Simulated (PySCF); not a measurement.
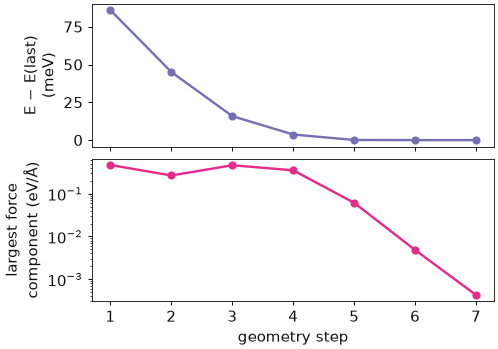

History of a geometry optimisation. The start has point group C2h, which is kept. A held symmetry can leave a saddle point.

The run: Ni(OH)2 molecule, by PySCF 2.14.0, RKS-based PBE0, Ni def2-TZVP, O def2-TZVP, H def2-TZVP; non-relativistic Hamiltonian; density fitting.

Question: How did the optimisation end?

Answer: The optimisation met its thresholds at geometry 7, counting the start as the first. The energy fell by about 86 meV from the first step to the last. The largest force component goes from about 0.47 eV/Å at the start to 4 × 10⁻⁴ eV/Å at the end.

Question: By which step was nine tenths of the energy gained?

Answer: By step 4 of 7.

The PySCF run behind this (5 atoms in its input) took 9.3 s of wall time on 4 threads (processor not recorded).
